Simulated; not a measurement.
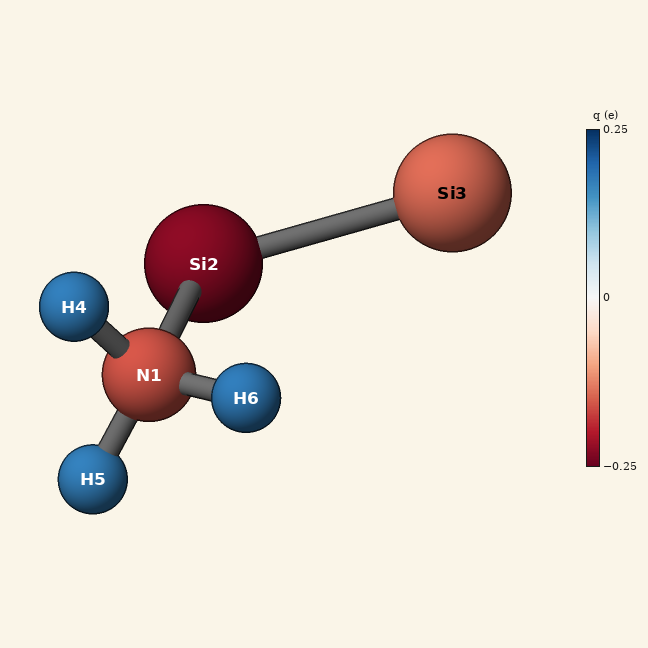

Atoms are coloured by their Mulliken charges. The computed structure is the end point of a PBE-D4/def2-SVP optimisation. No frequency run is at hand to confirm it as a minimum. Level of theory: RKS PBE-D4/def2-SVP.

Q: Which atom carries the highest charge (most positive or least negative)?

A: H6 (0.18 e).

Q: And the lowest?

A: Si2 (−0.22 e).

List the Mulliken charges.

```json
{"atom": "N1", "value (e)": "−0.16"}
{"atom": "Si2", "value (e)": "−0.22"}
{"atom": "Si3", "value (e)": "−0.14"}
{"atom": "H4", "value (e)": "0.17"}
{"atom": "H5", "value (e)": "0.17"}
{"atom": "H6", "value (e)": "0.18"}
```

Mulliken values depend strongly on the basis set and can even reverse the polarity of a bond.

Cost: the run behind this (6 atoms in its input) took 9 s (wall time) on 2 threads of Arm Neoverse V1. The host was shared, and the program was a development build.
